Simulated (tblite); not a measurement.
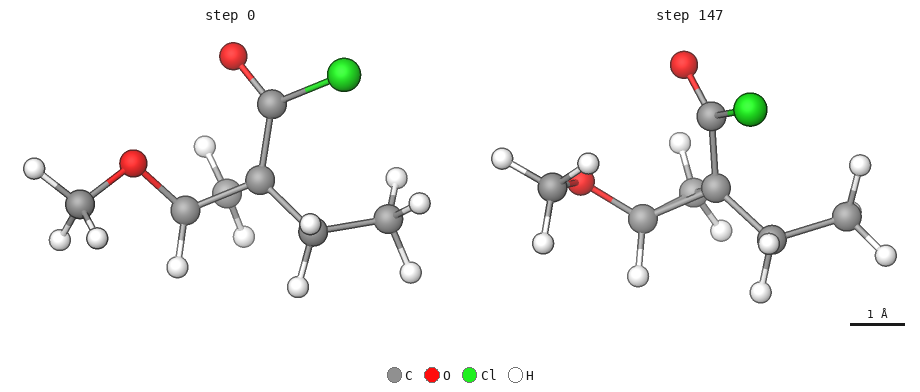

The structure of C7H11ClO2 before (left) and after (right) a relaxation, at one scale.

A ball-and-stick model, seen face on.

Method: tblite, GFN2-xTB geometry optimisation, gas phase. 

**What changed between the two?**

An H atom moves most after the best rigid fit: 1.52 Å. By element the largest moves are H 1.52 Å, Cl 1.49 Å, O 0.73 Å, C 0.53 Å. Near-neighbour distances that change, for instance: C–O 1.230 → 1.187 Å, C–H 1.127 → 1.087 Å, C–C 1.488 → 1.527 Å, C–C 1.515 → 1.550 Å. Among the angles between lasting bonds that change: C–C–Cl 122.1° → 113.6°, C–C–O 113.3° → 121.2°, C–O–C 106.9° → 114.2°. Among other motions, torsion angles change about C–O by about 60°, C–C by about 55°. After 147 geometry steps the energy has fallen by 1.036 eV.
